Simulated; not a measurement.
**Sn3C: how the settings move a single-point run**

Question: which choices in the input matter for Sn3C? The cell is built on a prototype (ordering on diamond) and needn't be the phase found in nature.

Method: reference: DFT, HSE06, plane waves, PAW.

## 1. The structure to begin with

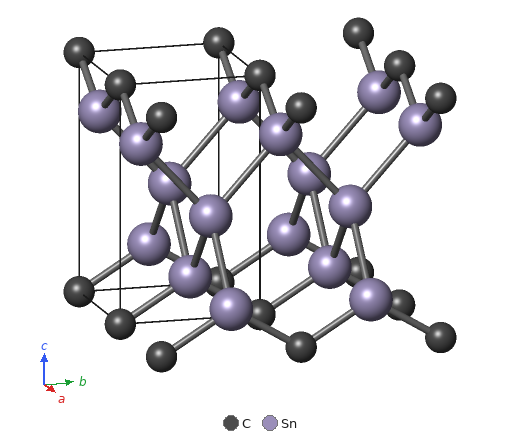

Start, viewed slightly off an axis; carbon dark grey, tin purple. 2×2×1 cells are drawn. Atoms on the faces are drawn again on the opposite ones.

Coordinates:

```cif
data_structure
_symmetry_space_group_name_H-M 'P 1'
_symmetry_Int_Tables_number 1
_cell_length_a 3.8807
_cell_length_b 3.8807
_cell_length_c 6.5575
_cell_angle_alpha 90.000
_cell_angle_beta 90.000
_cell_angle_gamma 90.000
_cell_volume 98.75
loop_
_atom_site_label
_atom_site_type_symbol
_atom_site_fract_x
_atom_site_fract_y
_atom_site_fract_z
_atom_site_occupancy
C1 C 0.00000 0.00000 0.00000 1
Sn1 Sn 0.00000 0.50000 0.17882 1
Sn2 Sn 0.50000 0.50000 0.50000 1
Sn3 Sn 0.50000 0.00000 0.82118 1
```

## 2. Baseline

input.yaml reads:

```yaml
crystal:
  lattice:
    - [3.880693875, 0.0, 0.0]
    - [0.0, 3.880693875, 0.0]
    - [0.0, 0.0, 6.5575212838]
  atoms:
    - { symbol: C, position: [0.0, 0.0, 0.0] }
    - { symbol: Sn, position: [0.0, 0.5, 0.1788197006] }
    - { symbol: Sn, position: [0.5, 0.5, 0.5] }
    - { symbol: Sn, position: [0.5, 0.0, 0.8211802994] }
kpoints:
  mp_grid: { grid: [4, 4, 2] }
hamiltonian:
  xc: hse06
scf:
  occupations: { method: fermi_dirac, width: 0.02 }
  n_extra_bands: 5
output:
  forces: true
  stress: true
  eigenvalues: true
```

Run with:

```console
$ dft run input.yaml --threads 4 --pin off --max-ram 3686MiB --backend cpu --events-out ev --progress --plain --runs-dir out
```

Standard output, shortened:

```text
Warning: output.stress: scf.convergence.dr2_threshold = 1e-7 eV (the SCF's general default) is looser than the 4e-10 eV advised for a printed stress (1e-10 eV for each atom of the cell: 4). What an SCF threshold leaves in a stress goes as its square root, and in the free energy as the [...]
Warning: output.stress: scf.exx.energy_threshold = 1e-6 eV is looser than the 4e-8 eV advised for a stress under a hybrid functional (1e-8 eV for each atom of the cell: 4). Every SCF of the exchange loop can meet its threshold on dr2 while the loop round them stops early: no threshold on [...]
Warning: RAYON_NUM_THREADS=4 ignored (pool sized by the plan → 4); use --threads N
scf.n_extra_bands = 5 over 23 filled bands (N_el = 46.0): the run solves 28 bands
[...]
Pseudopotentials: kind: paw
Pseudopotential: C, paw, valence charge 4, recommended cutoff 420 eV (normal), C.paw
Pseudopotential: Sn, paw, valence charge 14, recommended cutoff 420 eV (normal), Sn.paw
Functional definition: HSE06
[...]
Crystal: 4 atoms, lattice volume = 98.755 Å³
Basis set: ecut = 420 eV, 1925 PW (Γ), exchange–correlation on 54×54×90 points (8 copies of the dense FFT grid, shifted against one another)
Bands: 28, of which v1, the nominal top of the filled ones, is band 23 counted from 1 (22 counted from 0)
Symmetry: 8 space group operations
Space group: P-4m2 (ITA 115), of the structure as read, at distance tolerance 4.6e-5 Å
k-points: 12 of 32
[...]
SCF iter   1: F=—  HF=-18320.715620 eV  |F-HF|=—  |Δ(HF+E_count)|=         —  Δρ=3.91e-3  dr2=2.43e-2  ethr=1.77e-3  ⟨swp⟩=8.6  Hψ=1498  notcnv=0
[...]
Frozen-core exchange: fock
[...]
SCF 2 stopped early in 10 iterations: F = -18332.821845 eV  dr2 = 1.78e-6
[...]
hybrid outer 1: dexx = +1.286e-2 eV, tail = 7.49e-5 eV
[...]
Frozen-core exchange: fock
[...]
SCF iter   8: F=-18332.821519 eV  HF=-18332.821519 eV  |F-HF|=3.09e-10  |Δ(HF+E_count)|=   3.91e-9  Δρ=6.41e-7  dr2=4.71e-10  ethr=1.00e-12  ⟨swp⟩=4.9  Hψ=911  notcnv=0
[...]
hybrid outer 2: dexx = +1.270e-6 eV, tail = 2.47e-8 eV, Δε = 2.51e-3 eV (about 7.35e-5 eV left of the loop's levels), ΔF = 5.60e-4 eV/Å (tail 2.23e-4)
hybrid SCF converged: 2 outer / 18 inner (+10 warm-up), last move |dexx| = 1.27e-6 eV, tail = 2.47e-8 eV
Stability not checked: this state was not tested for a lower state beside it, because the functional holds exact exchange (a hybrid, or Hartree-Fock), whose exchange loop this test does not read (fock_operator; see scf.lower_state_search)
Free energy (F): -18332.821519 eV
Frozen-core exchange: fock
[...]
E sigma→0 (E₀):  -18332.819786 eV
Entropy (-TS):   -0.003466 eV (-0.866 meV/atom)
Fermi energy:    10.039667 eV
[...]
--- Forces (eV/Å), atoms counted from 1 ---
  atom   1  C      0.00000000     0.00000000     0.00000000
  atom   2  Sn     0.00000000     0.00000000    -0.58132096
  atom   3  Sn     0.00000000     0.00000000     0.00000000
  atom   4  Sn     0.00000000     0.00000000     0.58132096
[...]
--- Stress (GPa, compression-positive) ---
       -1.201649       0.000000       0.000000
        0.000000      -1.201649       0.000000
        0.000000       0.000000       1.820109
  P = ⅓ Tr σ = -0.1944 GPa (-1.944 kbar)
--- Band table (eV; the first three rows and the last of 12) ---
[...]
```

Run time: 31 s. Hardware: 4 threads of Arm Neoverse N1, shared host; peak memory 1.1 GiB.

## 3. Changed: exchange pbe, correlation pbe, coeff 0.15, omega 0.2078

Edit input.yaml of step 2 so:

```diff
@@ -13,3 +13,6 @@
 hamiltonian:
-  xc: hse06
+  xc:
+    exchange: pbe
+    correlation: pbe
+    exx: { coeff: 0.15, omega: 0.2078 }
 scf:
```

Run with:

```console
$ dft run input.yaml --threads 4 --pin off --max-ram 3686MiB --backend cpu --events-out ev --progress --plain --runs-dir out
```

Standard output, shortened:

```text
Warning: output.stress: scf.convergence.dr2_threshold = 1e-7 eV (the SCF's general default) is looser than the 4e-10 eV advised for a printed stress (1e-10 eV for each atom of the cell: 4). What an SCF threshold leaves in a stress goes as its square root, and in the free energy as the [...]
Warning: output.stress: scf.exx.energy_threshold = 1e-6 eV is looser than the 4e-8 eV advised for a stress under a hybrid functional (1e-8 eV for each atom of the cell: 4). Every SCF of the exchange loop can meet its threshold on dr2 while the loop round them stops early: no threshold on [...]
Warning: RAYON_NUM_THREADS=4 ignored (pool sized by the plan → 4); use --threads N
scf.n_extra_bands = 5 over 23 filled bands (N_el = 46.0): the run solves 28 bands
[...]
[... 3 set-up lines as earlier in the session ...]
Functional definition: unnamed
[...]
Crystal: 4 atoms, lattice volume = 98.755 Å³
Basis set: ecut = 420 eV, 1925 PW (Γ), exchange–correlation on 54×54×90 points (8 copies of the dense FFT grid, shifted against one another)
[...]
SCF iter   5: F=-18327.951433 eV  HF=-18327.951433 eV  |F-HF|=8.00e-10  |Δ(HF+E_count)|=  5.82e-11  Δρ=1.03e-6  dr2=1.20e-9  ethr=9.81e-12  ⟨swp⟩=4.9  Hψ=866  notcnv=0  defer=5
[...]
hybrid outer 2: dexx = +9.858e-8 eV, tail = 3.92e-9 eV, Δε = 6.38e-4 eV (about 1.90e-5 eV left of the loop's levels), ΔF = 2.62e-4 eV/Å (tail 1.95e-4)
hybrid SCF converged: 2 outer / 11 inner (+10 warm-up), last move |dexx| = 9.86e-8 eV, tail = 3.92e-9 eV
Stability not checked: this state was not tested for a lower state beside it, because the functional holds exact exchange (a hybrid, or Hartree-Fock), whose exchange loop this test does not read (fock_operator; see scf.lower_state_search)
Free energy (F): -18327.951433 eV
Frozen-core exchange: fock
[...]
E sigma→0 (E₀):  -18327.949149 eV
Entropy (-TS):   -0.004568 eV (-1.142 meV/atom)
Fermi energy:    10.010063 eV
[...]
--- Forces (eV/Å), atoms counted from 1 ---
  atom   1  C      0.00000000     0.00000000     0.00000000
  atom   2  Sn     0.00000000     0.00000000    -0.54344059
  atom   3  Sn    -0.00000000     0.00000000     0.00000000
  atom   4  Sn     0.00000000     0.00000000     0.54344059
[...]
--- Stress (GPa, compression-positive) ---
       -0.412339       0.000000      -0.000000
        0.000000      -0.412339       0.000000
       -0.000000       0.000000       2.920090
  P = ⅓ Tr σ = 0.6985 GPa (6.985 kbar)
--- Band table (eV; the first three rows and the last of 12) ---
[...]
```

It took 27 s on 4 threads of Arm Neoverse N1, shared host; peak memory 1.1 GiB.

A change of functional puts the total energy on another scale; the pressure goes from -0.2 to 0.7 GPa and the largest force goes from 0.58 to 0.54 eV/Å. At this fixed cell a higher pressure means that this functional prefers a larger volume than the reference.

## 4. Changing settings: exchange pbe, correlation pbe, coeff 0.4, omega 0.2078

Edit input.yaml of step 2 so:

```diff
@@ -13,3 +13,6 @@
 hamiltonian:
-  xc: hse06
+  xc:
+    exchange: pbe
+    correlation: pbe
+    exx: { coeff: 0.4, omega: 0.2078 }
 scf:
```

Run with:

```console
$ dft run input.yaml --threads 4 --pin off --max-ram 3686MiB --backend cpu --events-out ev --progress --plain --runs-dir out
```

Standard output, shortened:

```text
Warning: output.stress: scf.convergence.dr2_threshold = 1e-7 eV (the SCF's general default) is looser than the 4e-10 eV advised for a printed stress (1e-10 eV for each atom of the cell: 4). What an SCF threshold leaves in a stress goes as its square root, and in the free energy as the [...]
Warning: output.stress: scf.exx.energy_threshold = 1e-6 eV is looser than the 4e-8 eV advised for a stress under a hybrid functional (1e-8 eV for each atom of the cell: 4). Every SCF of the exchange loop can meet its threshold on dr2 while the loop round them stops early: no threshold on [...]
Warning: RAYON_NUM_THREADS=4 ignored (pool sized by the plan → 4); use --threads N
scf.n_extra_bands = 5 over 23 filled bands (N_el = 46.0): the run solves 28 bands
[...]
[... 4 set-up lines as earlier in the session ...]
[...]
Crystal: 4 atoms, lattice volume = 98.755 Å³
Basis set: ecut = 420 eV, 1925 PW (Γ), exchange–correlation on 54×54×90 points (8 copies of the dense FFT grid, shifted against one another)
[...]
SCF iter  12: F=-18340.188678 eV  HF=-18340.188678 eV  |F-HF|=3.27e-11  |Δ(HF+E_count)|=  3.17e-10  Δρ=1.41e-7  dr2=4.70e-11  ethr=1.00e-12  ⟨swp⟩=4.1  Hψ=755  notcnv=0
[...]
hybrid outer 3: dexx = +5.216e-6 eV, tail = 3.28e-8 eV, Δε = 3.71e-3 eV (about 1.31e-4 eV left of the loop's levels), ΔF = 2.64e-3 eV/Å (tail 7.42e-4)
hybrid SCF converged: 3 outer / 24 inner (+10 warm-up), last move |dexx| = 5.22e-6 eV, tail = 3.28e-8 eV
Stability not checked: this state was not tested for a lower state beside it, because the functional holds exact exchange (a hybrid, or Hartree-Fock), whose exchange loop this test does not read (fock_operator; see scf.lower_state_search)
Free energy (F): -18340.188679 eV
Frozen-core exchange: fock
[...]
E sigma→0 (E₀):  -18340.187049 eV
Entropy (-TS):   -0.003258 eV (-0.815 meV/atom)
Fermi energy:    10.081781 eV
[...]
--- Forces (eV/Å), atoms counted from 1 ---
  atom   1  C      0.00000000     0.00000000     0.00000000
  atom   2  Sn    -0.00000000     0.00000000    -0.62489355
  atom   3  Sn     0.00000000     0.00000000     0.00000000
  atom   4  Sn    -0.00000000     0.00000000     0.62489355
[...]
--- Stress (GPa, compression-positive) ---
       -2.472956       0.000000      -0.000000
        0.000000      -2.472956       0.000000
       -0.000000       0.000000       0.280385
  P = ⅓ Tr σ = -1.5552 GPa (-15.552 kbar)
--- Band table (eV; the first three rows and the last of 12) ---
[...]
```

Wall time 36 s (4 threads of Arm Neoverse N1, shared host); peak memory 1.1 GiB.

A change of functional puts the total energy on another scale; the pressure goes from -0.2 to -1.6 GPa and the largest force goes from 0.58 to 0.62 eV/Å. At this fixed cell a lower pressure means that this functional prefers a smaller volume than the reference.

## 5. Changed: mixing.beta 0.05

Edit input.yaml of step 2 so:

```diff
@@ -17,2 +17,4 @@
   n_extra_bands: 5
+  mixing: { beta: 0.05 }
+  max_iter: 67
 output:
```

Run with:

```console
$ dft run input.yaml --threads 4 --pin off --max-ram 3686MiB --backend cpu --events-out ev --progress --plain --runs-dir out
```

Standard output, shortened:

```text
Warning: output.stress: scf.convergence.dr2_threshold = 1e-7 eV (the SCF's general default) is looser than the 4e-10 eV advised for a printed stress (1e-10 eV for each atom of the cell: 4). What an SCF threshold leaves in a stress goes as its square root, and in the free energy as the [...]
Warning: output.stress: scf.exx.energy_threshold = 1e-6 eV is looser than the 4e-8 eV advised for a stress under a hybrid functional (1e-8 eV for each atom of the cell: 4). Every SCF of the exchange loop can meet its threshold on dr2 while the loop round them stops early: no threshold on [...]
Warning: RAYON_NUM_THREADS=4 ignored (pool sized by the plan → 4); use --threads N
scf.n_extra_bands = 5 over 23 filled bands (N_el = 46.0): the run solves 28 bands
[...]
[... 4 set-up lines as earlier in the session ...]
[...]
Crystal: 4 atoms, lattice volume = 98.755 Å³
Basis set: ecut = 420 eV, 1925 PW (Γ), exchange–correlation on 54×54×90 points (8 copies of the dense FFT grid, shifted against one another)
[...]
SCF iter  11: F=-18332.821519 eV  HF=-18332.821519 eV  |F-HF|=5.75e-10  |Δ(HF+E_count)|=  3.89e-10  Δρ=5.32e-7  dr2=6.56e-10  ethr=1.00e-12  ⟨swp⟩=4.2  Hψ=784  notcnv=0
[...]
hybrid outer 2: dexx = +1.144e-6 eV, tail = 2.45e-8 eV, Δε = 2.65e-3 eV (about 7.79e-5 eV left of the loop's levels), ΔF = 1.08e-3 eV/Å (tail 4.31e-4)
hybrid SCF converged: 2 outer / 21 inner (+11 warm-up), last move |dexx| = 1.14e-6 eV, tail = 2.45e-8 eV
Stability not checked: this state was not tested for a lower state beside it, because the functional holds exact exchange (a hybrid, or Hartree-Fock), whose exchange loop this test does not read (fock_operator; see scf.lower_state_search)
Free energy (F): -18332.821519 eV
Frozen-core exchange: fock
[...]
E sigma→0 (E₀):  -18332.819786 eV
Entropy (-TS):   -0.003466 eV (-0.866 meV/atom)
Fermi energy:    10.039673 eV
[...]
--- Forces (eV/Å), atoms counted from 1 ---
  atom   1  C     -0.00000000     0.00000000     0.00000000
  atom   2  Sn    -0.00000000     0.00000000    -0.58134397
  atom   3  Sn     0.00000000     0.00000000     0.00000000
  atom   4  Sn     0.00000000     0.00000000     0.58134397
[...]
--- Stress (GPa, compression-positive) ---
       -1.201640       0.000000      -0.000000
        0.000000      -1.201640       0.000000
       -0.000000       0.000000       1.819981
  P = ⅓ Tr σ = -0.1944 GPa (-1.944 kbar)
--- Band table (eV; the first three rows and the last of 12) ---
[...]
```

Run time: 32 s. Hardware: 4 threads of Arm Neoverse N1, shared host; peak memory 1.1 GiB.

The changed mixing doesn't alter the result here (within 0.5 meV/atom). Cost: 32 SCF cycles against 28.

## 6. All runs together

```tsv
run	ending	energy change	pressure (GPa)	gap (eV)	force (eV/Å)	cycles	time
reference	converged	0	-0.2	0.00	0.58	28	31 s
1: exchange pbe, correlation pbe, coeff 0.15, omega 0.2078	converged	not comparable	0.7	0.00	0.54	21	27 s
2: exchange pbe, correlation pbe, coeff 0.4, omega 0.2078	converged	not comparable	-1.6	0.00	0.62	34	36 s
3: mixing.beta 0.05	converged	0.0 meV/atom	-0.2	0.00	0.58	32	32 s
```

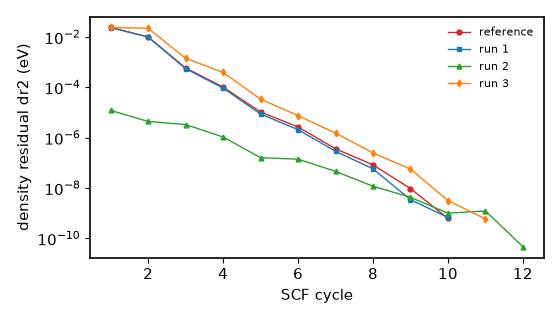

Residual by cycle in the longest SCF loop of each run; runs are numbered as in the table.

What this shows: «mixing.beta 0.05» leaves the energy as it was.
